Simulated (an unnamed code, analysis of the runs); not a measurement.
# Scatterers in a linear Os chain, part 4 of 6

Aim: how strongly do single defects scatter electrons in this chain?

unnamed code; DFT PBE, plane waves, PAW; relaxation of a chain's period (the session's first sound run).

So far, transmission at the energy nearest the Fermi level, one spin: step 5 (transmission, 14 atoms, spin none, defect HH set into the chain) 1.05; step 7 (the open system, 12 atoms, spin none, defect one atom moved sideways, not …) 5.78.

### 8. Landauer integrals, 12 atoms

This step: Landauer integrals over the computed T(E), interpolated linearly between its energies (analysis of the runs above).

This step gave:

| Item | Value |
| --- | --- |
| conductance at 300 K, interpolated from T(E) | 5.772 G₀ |
| thermopower at 300 K | 0.9905 μV/K |
| Lorenz number over L0 | 0.9968 |

T(E) held rigid; rough near sharp steps of T(E). Conductance at 300 K against shift of the leads' level:

```csv
shift of the leads' level (eV),conductance at 300 K (G₀)
-1.50,4.19
-1.25,5.31
-1.00,5.81
-0.75,5.96
-0.50,5.94
-0.25,5.88
0.00,5.77
0.25,5.35
0.50,3.71
0.75,3.81
1.00,3.75
1.25,3.57
1.50,2.72
```

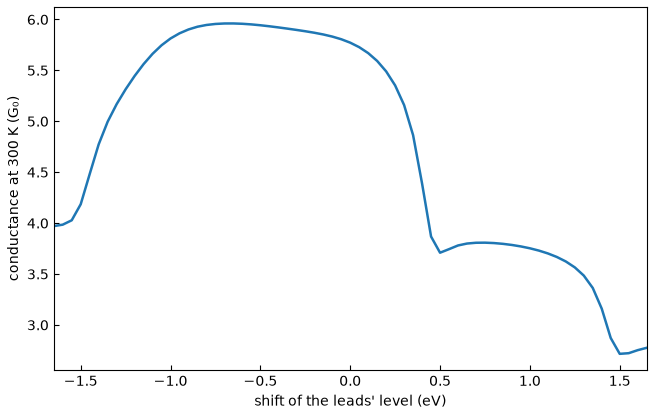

Conductance at 300 K, plotted against shift of the leads' level.

T(E) held rigid; rough near sharp steps of T(E). Table of thermopower at 300 K by shift of the leads' level:

```csv
shift of the leads' level (eV),thermopower at 300 K (μV/K)
-1.6,-1.06
-1.4,-7.82
-1.2,-3.33
-1.0,-1.48
-0.8,-0.334
-0.6,0.115
-0.4,0.285
-0.2,0.395
0.0,0.990
0.2,3.22
0.4,17.1
0.6,-0.991
0.8,0.221
1.0,0.795
1.2,2.07
1.4,11.3
1.6,-1.32
```

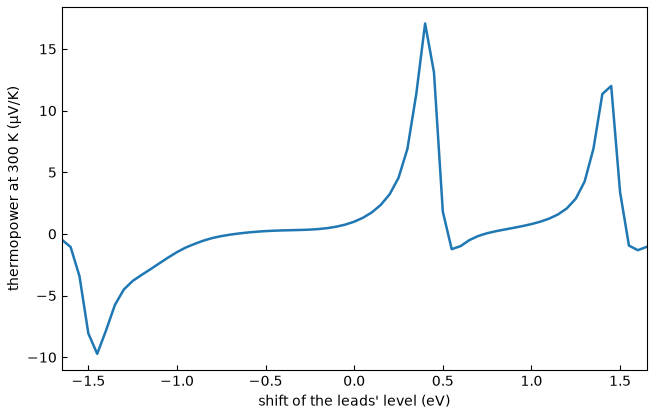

Thermopower at 300 K, plotted against shift of the leads' level.

The two levels move by half the bias each and T(E) is held rigid. Table of current from the zero-bias T(E) by bias:

```csv
bias (V),current from the zero-bias T(E) (μA)
0.000,0
0.100,44.7
0.200,89.3
0.300,134
0.400,178
0.500,222
0.600,265
0.700,307
0.800,348
0.900,387
1.000,425
1.100,462
1.200,500
1.300,538
1.400,575
1.500,613
1.600,651
1.700,689
1.800,726
1.900,764
2.000,801
```

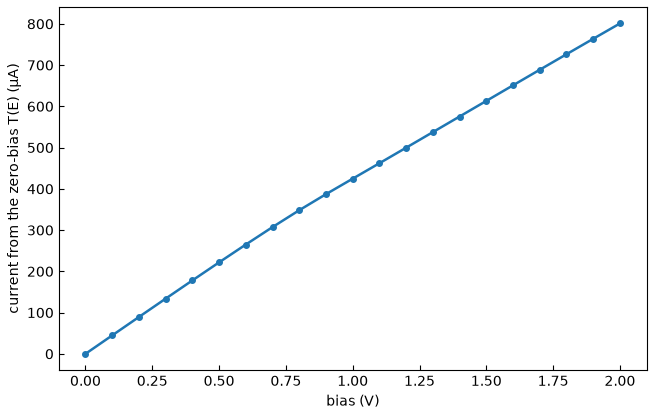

Current from the zero-bias T(E) against bias.

The thermopower is 0.990 μV/K. The Lorenz ratio is 1.00, where the Wiedemann-Franz law gives 1. Moving the level by up to 0.1 eV either way gives 0.59 to 1.7 μV/K.

### 9. Relaxing the junction, spin collinear, defect CN placed at the side, bridge site

This step: DFT PBE, plane waves, PAW; relaxation of a junction in a chain, ends held (unnamed code).

System of this step: linear Os chain, CN placed at the side, bridge site. The cell holds 14 atoms: 12 Os, 1 C and 1 N. Its edges and angles: a = 7.500 Å, b = 7.500 Å, c = 26.918 Å, α = 90.0°, β = 90.0°, γ = 90.0°. Regions: held atoms, 7 atoms (7 Os); free atoms, 7 atoms (5 Os, 1 C and 1 N). Vacuum lies along a and b. The structure's axis is c.

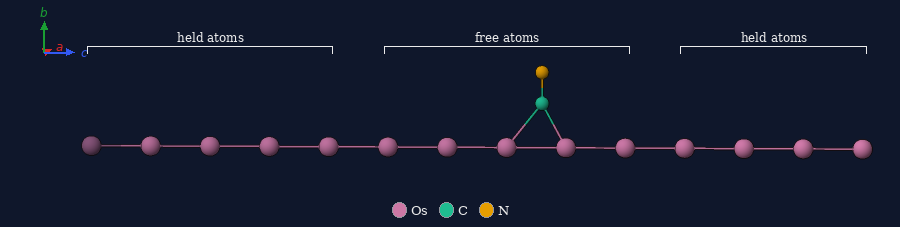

The cell of this step (osmium pink, carbon teal, nitrogen orange). Some periodic images of atoms are drawn too.

7 atoms at the defect are free to relax, while 7 stay where the perfect chain has them, so that the ends still repeat as a lead.

File input.yaml:

```yaml
crystal:
  lattice:
    - [7.5, 0.0, 0.0]
    - [0.0, 7.5, 0.0]
    - [0.0, 0.0, 26.9181297725]
  atoms:
    - { symbol: Os, position: [0.5, 0.5, 0.0] }
    - { symbol: Os, position: [0.5, 0.5, 0.083333333] }
    - { symbol: Os, position: [0.5, 0.5, 0.166666667] }
    - { symbol: Os, position: [0.5, 0.5, 0.25] }
    - { symbol: Os, position: [0.5, 0.5, 0.333333333] }
    - { symbol: Os, position: [0.5, 0.5, 0.416666667] }
    - { symbol: Os, position: [0.5, 0.5, 0.5] }
    - { symbol: Os, position: [0.5, 0.5, 0.583333333] }
    - { symbol: Os, position: [0.5, 0.5, 0.666666667] }
    - { symbol: Os, position: [0.5, 0.5, 0.75] }
    - { symbol: Os, position: [0.5, 0.5, 0.833333333] }
    - { symbol: Os, position: [0.5, 0.5, 0.916666667] }
    - { symbol: C, position: [0.5, 0.721530007, 0.549750856] }
    - { symbol: "N", position: [0.5, 0.877530007, 0.549750856], spin: 0.3 }
magnetization:
  spin_polarized: true
kpoints:
  mp_grid: { grid: [1, 1, 3] }
scf:
  occupations: { method: fermi_dirac, width: 0.05 }
hamiltonian:
  xc: pbe
relax:
  constraints: [{ sites: [0, 1, 2, 3, 9, 10, 11] }]
  f_tol: 0.03
  max_steps: 40
```

Command:

```sh
> dft run input.yaml --threads 4 --pin off --max-ram 8192MiB --backend cpu --events-out ev --progress --plain --runs-dir out
```

Numbers of over 12 decimals in the logs are rounded to 6 here.

Log:

```text
[...]
Crystal: 14 atoms, lattice volume = 1514.145 Å³
Basis set: ecut = 420 eV, 29625 PW (Γ), exchange–correlation on 108×108×360 points (8 copies of the dense FFT grid, shifted against one another)
Bands: 121, of which v1, the nominal top of the filled ones, is band 101 counted from 1 (100 counted from 0)
Symmetry: 2 space group operations
[...]
k-points: 2 of 3 (time reversal used)
[...]
Starting moments: Σ|m| = 0.3 μB on 1 of 14 sites
[...]
SCF iter   1: F=—  HF=-137188.379930 eV  |F-HF|=—  |Δ(HF+E_count)|=         —  Δρ=1.24e-2 (↑1.15e-2 ↓1.24e-2)  dr2=1.28e1  dr2_m=1.97e-2  M=0.124 μB ∫|m|=0.249 μB  β_m=0.30  ethr=3.10e-3  ⟨swp⟩=6.0  Hψ=1782  notcnv=0
[...]
SCF iter  58: F=-137189.998058 eV  HF=-137189.998064 eV  |F-HF|=6.16e-6  |Δ(HF+E_count)|=   9.34e-7  Δρ=1.40e-5 (↑1.40e-5 ↓1.24e-5)  dr2=8.61e-6  dr2_m=1.16e-6  M=-2.035 μB ∫|m|=13.068 μB  ethr=1.12e-8  ⟨swp⟩=2.0  Hψ=1688  notcnv=0
at 13 of the mixer's solves, the last at iteration 34, it left a direction of its history that read negative out of its fit and stepped the other way along it
SCF 1 converged in 58 iterations: F = -137189.998058 eV  dr2 = 8.61e-6
[...]
relax step   1: F+E_penalty+E_count = -137189.99805769 eV  Δ(F+E_penalty+E_count) = +0.000e0 eV  max|allowed force component| = 3.091e0 eV/Å  Δτ_max = 0.0000 Å  (58 SCF iters, dr2 threshold 2.25e-5 eV, accepted)
[...]
Starting moments: Σ|m| = 0.3 μB on 1 of 14 sites; this step starts from the density that it was given
[...]
SCF iter  13: F=-137190.301129 eV  HF=-137190.301165 eV  |F-HF|=3.60e-5  |Δ(HF+E_count)|=   2.00e-5  Δρ=3.29e-5 (↑3.12e-5 ↓3.29e-5)  dr2=4.75e-5  dr2_m=1.07e-5  M=-2.227 μB ∫|m|=13.488 μB  ethr=2.90e-8  ⟨swp⟩=2.0  Hψ=1504  notcnv=0
SCF 2 converged in 13 iterations: F = -137190.301129 eV  dr2 = 4.75e-5
relax step   2: F+E_penalty+E_count = -137190.30112888 eV  Δ(F+E_penalty+E_count) = -3.031e-1 eV  max|allowed force component| = 7.110e-1 eV/Å  Δτ_max = 0.0841 Å  (13 SCF iters, dr2 threshold 1.00e-4 eV, accepted)
[...]
SCF iter  12: F=-137190.468998 eV  HF=-137190.469010 eV  |F-HF|=1.15e-5  |Δ(HF+E_count)|=   6.69e-6  Δρ=2.04e-5 (↑1.40e-5 ↓2.04e-5)  dr2=1.59e-5  dr2_m=2.51e-6  M=-2.346 μB ∫|m|=13.764 μB  ethr=7.63e-9  ⟨swp⟩=1.8  Hψ=1735  notcnv=0
SCF 3 converged in 12 iterations: F = -137190.468998 eV  dr2 = 1.59e-5
relax step   3: F+E_penalty+E_count = -137190.46899810 eV  Δ(F+E_penalty+E_count) = -1.679e-1 eV  max|allowed force component| = 1.093e0 eV/Å  Δτ_max = 0.1950 Å  (12 SCF iters, dr2 threshold 3.16e-5 eV, accepted)
[... from here on, the SCF cycles and remarks between the steps are left out ...]
relax step   4: F+E_penalty+E_count = -137190.77665280 eV  Δ(F+E_penalty+E_count) = -3.077e-1 eV  max|allowed force component| = 1.068e0 eV/Å  Δτ_max = 0.1933 Å  (12 SCF iters, dr2 threshold 7.46e-5 eV, accepted)
relax step   5: F+E_penalty+E_count = -137191.20387653 eV  Δ(F+E_penalty+E_count) = -4.272e-1 eV  max|allowed force component| = 1.009e0 eV/Å  Δτ_max = 0.1950 Å  (8 SCF iters, dr2 threshold 1.00e-4 eV, accepted)
relax step   6: F+E_penalty+E_count = -137191.62511277 eV  Δ(F+E_penalty+E_count) = -4.212e-1 eV  max|allowed force component| = 1.235e0 eV/Å  Δτ_max = 0.1949 Å  (11 SCF iters, dr2 threshold 1.00e-4 eV, accepted)
relax step   7: F+E_penalty+E_count = -137191.96516605 eV  Δ(F+E_penalty+E_count) = -3.401e-1 eV  max|allowed force component| = 1.348e0 eV/Å  Δτ_max = 0.1954 Å  (16 SCF iters, dr2 threshold 1.00e-4 eV, accepted)
relax step   8: F+E_penalty+E_count = -137192.13862596 eV  Δ(F+E_penalty+E_count) = -1.735e-1 eV  max|allowed force component| = 8.329e-1 eV/Å  Δτ_max = 0.1948 Å  (10 SCF iters, dr2 threshold 1.00e-4 eV, accepted)
relax step   9: F+E_penalty+E_count = -137192.26261359 eV  Δ(F+E_penalty+E_count) = -1.240e-1 eV  max|allowed force component| = 4.909e-1 eV/Å  Δτ_max = 0.2000 Å  (15 SCF iters, dr2 threshold 1.00e-4 eV, accepted)
relax step  10: F+E_penalty+E_count = -137192.33907079 eV  Δ(F+E_penalty+E_count) = -7.646e-2 eV  max|allowed force component| = 4.524e-1 eV/Å  Δτ_max = 0.2000 Å  (11 SCF iters, dr2 threshold 8.37e-5 eV, accepted)
relax step  11: F+E_penalty+E_count = -137192.37301650 eV  Δ(F+E_penalty+E_count) = -3.395e-2 eV  max|allowed force component| = 5.459e-1 eV/Å  Δτ_max = 0.1948 Å  (11 SCF iters, dr2 threshold 7.11e-5 eV, accepted)
relax step  12: F+E_penalty+E_count = -137192.39138952 eV  Δ(F+E_penalty+E_count) = -1.837e-2 eV  max|allowed force component| = 3.174e-1 eV/Å  Δτ_max = 0.1464 Å  (18 SCF iters, dr2 threshold 1.00e-4 eV, accepted)
relax step  13: F+E_penalty+E_count = -137192.49094267 eV  Δ(F+E_penalty+E_count) = -9.955e-2 eV  max|allowed force component| = 8.509e-1 eV/Å  Δτ_max = 0.1630 Å  (75 SCF iters, dr2 threshold 3.41e-5 eV, accepted)
relax step  14: F+E_penalty+E_count = -137192.57862993 eV  Δ(F+E_penalty+E_count) = -8.769e-2 eV  max|allowed force component| = 3.172e-1 eV/Å  Δτ_max = 0.1947 Å  (17 SCF iters, dr2 threshold 1.00e-4 eV, accepted)
relax step  15: F+E_penalty+E_count = -137192.62336217 eV  Δ(F+E_penalty+E_count) = -4.473e-2 eV  max|allowed force component| = 4.201e-1 eV/Å  Δτ_max = 0.1942 Å  (19 SCF iters, dr2 threshold 1.40e-5 eV, accepted)
relax step  16: F+E_penalty+E_count = -137192.65425739 eV  Δ(F+E_penalty+E_count) = -3.090e-2 eV  max|allowed force component| = 2.545e-1 eV/Å  Δτ_max = 0.2000 Å  (14 SCF iters, dr2 threshold 2.45e-5 eV, accepted)
relax step  17: F+E_penalty+E_count = -137192.68253043 eV  Δ(F+E_penalty+E_count) = -2.827e-2 eV  max|allowed force component| = 3.821e-1 eV/Å  Δτ_max = 0.1944 Å  (12 SCF iters, dr2 threshold 2.38e-5 eV, accepted)
relax step  18: F+E_penalty+E_count = -137192.71828828 eV  Δ(F+E_penalty+E_count) = -3.576e-2 eV  max|allowed force component| = 4.055e-1 eV/Å  Δτ_max = 0.1969 Å  (13 SCF iters, dr2 threshold 5.36e-5 eV, accepted)
relax step  19: F+E_penalty+E_count = -137192.76415878 eV  Δ(F+E_penalty+E_count) = -4.587e-2 eV  max|allowed force component| = 2.888e-1 eV/Å  Δτ_max = 0.1923 Å  (7 SCF iters, dr2 threshold 1.00e-4 eV, accepted)
relax step  20: F+E_penalty+E_count = -137192.81892794 eV  Δ(F+E_penalty+E_count) = -5.477e-2 eV  max|allowed force component| = 4.153e-1 eV/Å  Δτ_max = 0.1961 Å  (11 SCF iters, dr2 threshold 4.23e-5 eV, accepted)
relax step  21: F+E_penalty+E_count = -137192.87910001 eV  Δ(F+E_penalty+E_count) = -6.017e-2 eV  max|allowed force component| = 5.266e-1 eV/Å  Δτ_max = 0.1951 Å  (10 SCF iters, dr2 threshold 8.75e-5 eV, accepted)
relax step  22: F+E_penalty+E_count = -137192.95169525 eV  Δ(F+E_penalty+E_count) = -7.260e-2 eV  max|allowed force component| = 6.199e-1 eV/Å  Δτ_max = 0.1925 Å  (11 SCF iters, dr2 threshold 1.00e-4 eV, accepted)
relax step  23: F+E_penalty+E_count = -137193.05181979 eV  Δ(F+E_penalty+E_count) = -1.001e-1 eV  max|allowed force component| = 9.385e-1 eV/Å  Δτ_max = 0.1947 Å  (11 SCF iters, dr2 threshold 1.00e-4 eV, accepted)
relax step  24: F+E_penalty+E_count = -137193.15284903 eV  Δ(F+E_penalty+E_count) = -1.010e-1 eV  max|allowed force component| = 1.252e0 eV/Å  Δτ_max = 0.1950 Å  (9 SCF iters, dr2 threshold 1.00e-4 eV, accepted)
relax step  25: F+E_penalty+E_count = -137193.26969520 eV  Δ(F+E_penalty+E_count) = -1.168e-1 eV  max|allowed force component| = 1.309e0 eV/Å  Δτ_max = 0.1951 Å  (11 SCF iters, dr2 threshold 1.00e-4 eV, accepted)
relax step  26: F+E_penalty+E_count = -137193.41209251 eV  Δ(F+E_penalty+E_count) = -1.424e-1 eV  max|allowed force component| = 1.252e0 eV/Å  Δτ_max = 0.1929 Å  (10 SCF iters, dr2 threshold 1.00e-4 eV, accepted)
relax step  27: F+E_penalty+E_count = -137193.59655762 eV  Δ(F+E_penalty+E_count) = -1.845e-1 eV  max|allowed force component| = 1.223e0 eV/Å  Δτ_max = 0.1991 Å  (10 SCF iters, dr2 threshold 1.00e-4 eV, accepted)
relax step  28: F+E_penalty+E_count = -137193.82435854 eV  Δ(F+E_penalty+E_count) = -2.278e-1 eV  max|allowed force component| = 1.208e0 eV/Å  Δτ_max = 0.1949 Å  (11 SCF iters, dr2 threshold 1.00e-4 eV, accepted)
relax step  29: F+E_penalty+E_count = -137194.09871570 eV  Δ(F+E_penalty+E_count) = -2.744e-1 eV  max|allowed force component| = 1.198e0 eV/Å  Δτ_max = 0.1948 Å  (10 SCF iters, dr2 threshold 1.00e-4 eV, accepted)
relax step  30: F+E_penalty+E_count = -137194.40233667 eV  Δ(F+E_penalty+E_count) = -3.036e-1 eV  max|allowed force component| = 1.125e0 eV/Å  Δτ_max = 0.1947 Å  (15 SCF iters, dr2 threshold 1.00e-4 eV, accepted)
relax step  31: F+E_penalty+E_count = -137194.71065966 eV  Δ(F+E_penalty+E_count) = -3.083e-1 eV  max|allowed force component| = 9.959e-1 eV/Å  Δτ_max = 0.1992 Å  (11 SCF iters, dr2 threshold 1.00e-4 eV, accepted)
relax step  32: F+E_penalty+E_count = -137194.95601019 eV  Δ(F+E_penalty+E_count) = -2.454e-1 eV  max|allowed force component| = 7.608e-1 eV/Å  Δτ_max = 0.1948 Å  (9 SCF iters, dr2 threshold 1.00e-4 eV, accepted)
relax step  33: F+E_penalty+E_count = -137195.16417598 eV  Δ(F+E_penalty+E_count) = -2.082e-1 eV  max|allowed force component| = 6.987e-1 eV/Å  Δτ_max = 0.1950 Å  (7 SCF iters, dr2 threshold 1.00e-4 eV, accepted)
relax step  34: F+E_penalty+E_count = -137195.28286059 eV  Δ(F+E_penalty+E_count) = -1.187e-1 eV  max|allowed force component| = 3.640e-1 eV/Å  Δτ_max = 0.1948 Å  (16 SCF iters, dr2 threshold 1.00e-4 eV, accepted)
relax step  35: F+E_penalty+E_count = -137195.32410823 eV  Δ(F+E_penalty+E_count) = -4.125e-2 eV  max|allowed force component| = 3.589e-1 eV/Å  Δτ_max = 0.2000 Å  (9 SCF iters, dr2 threshold 3.60e-5 eV, accepted)
relax step  36: F+E_penalty+E_count = -137195.33693789 eV  Δ(F+E_penalty+E_count) = -1.283e-2 eV  max|allowed force component| = 2.908e-1 eV/Å  Δτ_max = 0.1913 Å  (10 SCF iters, dr2 threshold 3.50e-5 eV, accepted)
relax step  37: F+E_penalty+E_count = -137195.34372365 eV  Δ(F+E_penalty+E_count) = -6.786e-3 eV  max|allowed force component| = 1.533e-1 eV/Å  Δτ_max = 0.0663 Å  (11 SCF iters, dr2 threshold 5.55e-5 eV, accepted)
relax step  38: F+E_penalty+E_count = -137195.34473260 eV  Δ(F+E_penalty+E_count) = -1.009e-3 eV  max|allowed force component| = 2.578e-2 eV/Å  Δτ_max = 0.0226 Å  (12 SCF iters, dr2 threshold 6.53e-6 eV, accepted)
[...]
SCF iter   8: F=-137195.344737 eV  HF=-137195.344737 eV  |F-HF|=4.77e-8  |Δ(HF+E_count)|=   3.52e-7  Δρ=1.15e-6 (↑1.15e-6 ↓7.80e-7)  dr2=6.04e-8  dr2_m=6.62e-9  M=-1.579 μB ∫|m|=11.548 μB  ethr=2.38e-11  ⟨swp⟩=2.0  Hψ=1872  notcnv=0
SCF 39 converged in 8 iterations: F = -137195.344737 eV  dr2 = 6.04e-8
relax step  39: F+E_penalty+E_count = -137195.34473731 eV  Δ(F+E_penalty+E_count) = -4.711e-6 eV  max|allowed force component| = 2.854e-2 eV/Å  Δτ_max = 0.0000 Å  (8 SCF iters, accepted)
NSCF: frozen V_eff on 2 k-points
the band table was solved once a step of the walk had ended and its energy, with any forces and stress, was formed, with the checks that follow a solve (2093 applications of the Hamiltonian). They found nothing against the state; the energy, forces and stress were not computed again (output.eigenvalues in the input reference)
SCF converged after 8 iterations
Magnetization: -1.5786 μB (99.7107 up, 101.2893 down)
Absolute magnetization: 11.5498 μB (∫|ρ↑−ρ↓|, with the PAW one-centre terms)
[...]
Per-site moments (μB) at R_I (Å): [(-0.906862, 0.925311), (0.826356, 0.925311), (0.433127, 0.925311), (-0.649808, 0.925311), (0.198996, 0.930547), (0.495609, 0.930547), (-0.345087, 0.925627), (-0.435173, 0.770895), (-0.611402, 0.776324), (-0.290684, 0.916387), (1.014755, 0.925311), (-0.223219, 0.925311), (-0.000148934, 0.505567), (0.000694331, 0.505567)]
Free energy (F): -137195.344737 eV
[...]
Internal energy: -137195.229996 eV  (E = F + TS)
E sigma→0 (E₀):  -137195.287367 eV
Entropy (-TS):   -0.114741 eV (-8.196 meV/atom)
Fermi energy:    -1.333020 eV
[...]
--- Forces (eV/Å), atoms counted from 1 ---
  atom   1  Os     0.00000000     0.30538233    -1.28028489
  atom   2  Os     0.00000000    -0.26083698     1.29290741
  atom   3  Os     0.00000000     0.70877284    -0.30175862
  atom   4  Os     0.00000000    -0.55244808     1.06777216
  atom   5  Os     0.00000000    -0.00634049     0.00744512
  atom   6  Os     0.00000000    -0.00937823    -0.01271893
  atom   7  Os     0.00000000     0.01596217    -0.01011503
  atom   8  Os     0.00000000    -0.02075876     0.00743291
  atom   9  Os     0.00000000     0.01532627     0.01635635
  atom  10  Os     0.00000000    -0.68864231    -1.86496008
  atom  11  Os     0.00000000     0.84128649     0.70159007
  atom  12  Os     0.00000000    -0.35406559     0.41162072
  atom  13  C      0.00000000     0.01345177    -0.00677587
  atom  14  N      0.00000000    -0.00775570    -0.02853986
  max |Σ_I F_I| component: 4.43e-5 eV/Å
--- Band table (eV) ---
  k-point 0 ↑: bands = [... 97 lower, -1.6222, -1.6122, -1.4003, -1.2256, -1.1687, -1.0259, -0.9722, -0.9188, ... 16 higher]
  k-point 1 ↑: bands = [... 97 lower, -1.6975, -1.6182, -1.3469, -1.1525, -1.0759, -1.0231, -1.0056, -0.9755, ... 16 higher]
  k-point 0 ↓: bands = [... 97 lower, -1.7421, -1.6702, -1.6060, -1.5225, -1.2981, -1.2280, -1.0409, -0.9692, ... 16 higher]
  k-point 1 ↓: bands = [... 97 lower, -1.7433, -1.6643, -1.6399, -1.4043, -1.3048, -1.1923, -1.0416, -0.9685, ... 16 higher]
--- Relaxed structure (39 steps of the walk, 39 accepted, 0 SCFs on fresh bases) ---
  F+E_penalty+E_count = -137195.34473731 eV   max|allowed force component| = 2.854e-2 eV/Å
  atoms:
    - { symbol: Os, position: [0.5, 0.5, 0.0] }
    - { symbol: Os, position: [0.5, 0.5, 0.083333333] }
    - { symbol: Os, position: [0.5, 0.5, 0.166666667] }
    - { symbol: Os, position: [0.5, 0.5, 0.25] }
    - { symbol: Os, position: [0.5, 0.729154, 0.305567] }
    - { symbol: Os, position: [0.5, 0.600180, 0.381276] }
    - { symbol: Os, position: [0.5, 0.754150, 0.453584] }
    - { symbol: Os, position: [0.5, 0.561267, 0.517311] }
    - { symbol: Os, position: [0.5, 0.723005, 0.695682] }
    - { symbol: Os, position: [0.5, 0.5, 0.75] }
    - { symbol: Os, position: [0.5, 0.5, 0.833333] }
    - { symbol: Os, position: [0.5, 0.5, 0.916666667] }
    - { symbol: C, position: [0.5, 0.638645, 0.583305] }
    - { symbol: N, position: [0.5, 0.692627, 0.626280] }
```

Run time: 33 min. Hardware: 4 threads of Arm Neoverse V1, shared host; peak memory 3.9 GiB.

(Continued in part 5 of 6.)

[Logs are printed without paths, hosts, clocks, repeated set-up lines and the standing remarks that a program may print on its own settings, such as how far it seeks lower states.]

[Hosts, paths, dates, database ids (printed as entryN), source tags and the programs' standing remarks are cut or masked in the printed files.]
